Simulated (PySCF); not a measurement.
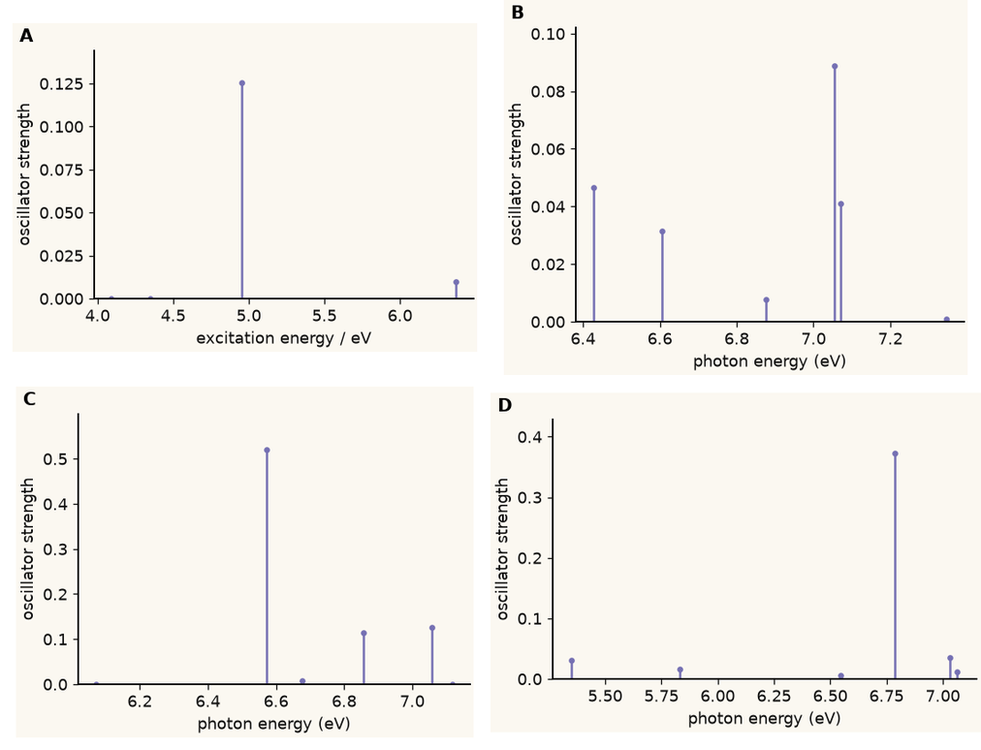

Vertical TDDFT excitations, CAM-B3LYP/def2-SVPD (IEF-PCM chloroform) with PySCF 2.14.0, at a PBE0-D3(BJ)/def2-SVP geometry (no frequency check). Each panel shows the lowest singlet states that were computed.

Question: Which panel belongs to which molecule?
1. C₂H₆B⁻, SMILES [BH3-]C=C
2. C₄H₁₂NOPSi, SMILES C=C[P@@](C)(CO)=N[SiH3]
3. COP⁻, SMILES [O-]C#P
4. C₂H₇BCl⁻, SMILES C[BH2-]CCl

Answer: A: 3 (S1 at 4.09 eV, brightest at 4.95 eV)
B: 4 (S1 at 6.43 eV, brightest at 7.06 eV)
C: 1 (S1 at 6.07 eV, brightest at 6.57 eV)
D: 2 (S1 at 5.35 eV, brightest at 6.79 eV)

Limits of at least one run: core orbitals are frozen in the response; one conformer of a flexible molecule.

Time and hardware: 4 timed runs behind this (TDDFT CAM-B3LYP/def2-SVPD) took 1.6 to 70 s of wall time each, on one thread of Intel Xeon 6975P-C or Intel Xeon Platinum 8252C. Shared hosts.
